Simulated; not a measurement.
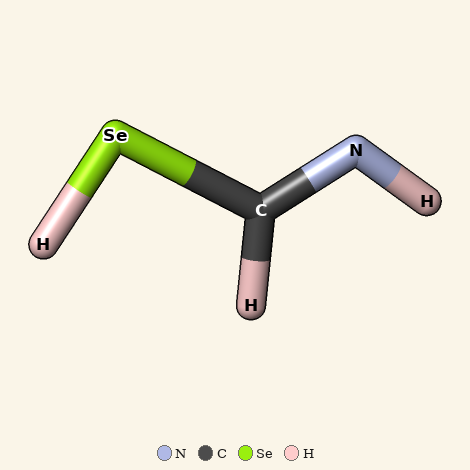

The structure as it stands in the input.

Input file:

```yaml
crystal:
  periodic: [false, false, false]
  atoms:
    - {symbol: N, position_ang: [-0.811614, -1.103026, -0.417022]}
    - {symbol: C, position_ang: [-0.109947, -0.090599, -0.168257]}
    - {symbol: Se, position_ang: [0.730134, 0.076603, 1.530557]}
    - {symbol: H, position_ang: [-1.199214, -1.063106, -1.357980]}
    - {symbol: H, position_ang: [0.084432, 0.746486, -0.845508]}
    - {symbol: H, position_ang: [1.348209, 1.369743, 1.212010]}
basis:
  gaussian: {orbitals: "6-31G*"}
hamiltonian: {xc: {name: r2SCAN}, dispersion: rvv10}
md: {timestep: 0.5 fs, n_steps: 50, ensemble: nve, temperature: 1000, initial_velocities: maxwell_boltzmann, seed: 2}
```

It was started with:

```sh
dft run in.yaml --threads 2 --pin off --events-out ev --progress --plain --max-ram 4352MiB
```

Result (its end):

```
mean field -67912.03910656 eV, -2495.7214047326 hartree, gradient 8.0e-6 eV, S^2 0.000000; 1 other end points of the search recorded, 0 dependent functions left out
the calculation of the forces begins
reference -67912.03911340 eV, -2495.7214049840 hartree; 25, 25 occupied and 46, 46 virtual orbitals, 847 factors
md step    50: t =    25.00 fs  T =   368.2 K  F+E_penalty+E_count = -67912.03910656 eV  E_kin = 0.190369 eV  conserved = -67911.84873746 eV  (50 SCF iters)
Total energy: -67912.03911340 eV, -2495.7214049840 hartree
Atom 0 at    -0.817557    -1.163819    -0.563584 Å, force    -0.184041     0.423580     1.263769 eV/Å
Atom 1 at    -0.223457    -0.118077    -0.147590 Å, force     0.911784     1.350597    -1.920985 eV/Å
Atom 2 at     0.745612     0.096261     1.554889 Å, force    -0.741925    -1.025647     0.164422 eV/Å
Atom 3 at    -1.396119    -1.016901    -1.408178 Å, force     0.649663     0.208664     0.173077 eV/Å
Atom 4 at    -0.050711     0.849039    -0.765115 Å, force    -0.603463    -1.208235     0.797069 eV/Å
Atom 5 at     1.902783     0.853127     1.065857 Å, force    -0.032017     0.251041    -0.477352 eV/Å
Dipole moment:     0.062748     0.420081    -0.369149 e Å
```

The run converged.

The run behind this (6 atoms in its input) took 2 min on 2 threads of Arm Neoverse V2. The host was shared, and the program was a development build.
